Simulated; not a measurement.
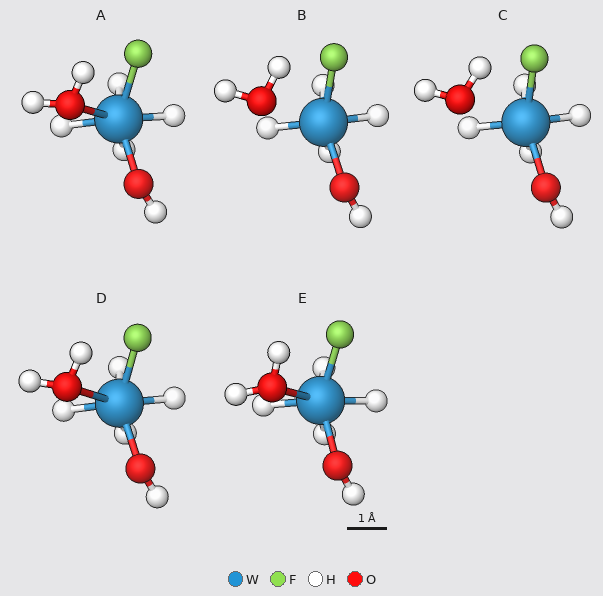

5 geometries from one relaxation of WH7O2F, in shuffled order. Style: ball-and-stick. Shown from a free direction.

The run was meant to prepare an end point of a later path (reaction) calculation, from a guessed geometry; whether the relaxed structure still is that end point isn't judged here.

Theory: RKS CAM-B3LYP/def2-SVP. Set-up: no spin polarisation; force threshold 0.03 eV/Å; at most 50 steps.

Order the frames from highest to lowest energy.

C, B, D, A, E. They are steps 0, 1, 3, 4, 10, at +13.2 kcal/mol, +10.2 kcal/mol, +2.12 kcal/mol, +0.78 kcal/mol relative to the last. The atom that moves furthest after the best rigid fit is an H atom (0.66 Å). Largest moves by element: H 0.66 Å, O 0.65 Å, F 0.26 Å, W 0.20 Å. Among the contacts that change: O–W 3.120 → 2.302 Å, H–W 3.589 → 2.967 Å, H–W 3.035 → 2.743 Å, F–W 1.881 → 1.923 Å. New bonds form, among them: O–W (3.12 → 2.30 Å). Bond angles that change, for instance: W–O–H 135.2° → 129.1°, F–W–H 113.0° → 117.8°, H–O–H 104.5° → 108.9°. The energy falls by 13.2 kcal/mol in 10 geometry steps. Largest force component: 0.86 eV/Å at the start, 0.018 eV/Å at the end.

Cost: the CAM-B3LYP/def2-SVP relaxation behind this (11 atoms in its input) needed 20 s of wall time on 4 threads of Intel Xeon at 2.6 GHz (Ice Lake), with a peak memory of 0.29 GiB. Launch command: `dft run input.yaml --threads 4 --pin off --max-ram 5120MiB --backend cpu --events-out ev --progress --plain --runs-dir out`. The host was shared with other jobs. The program was a development build.
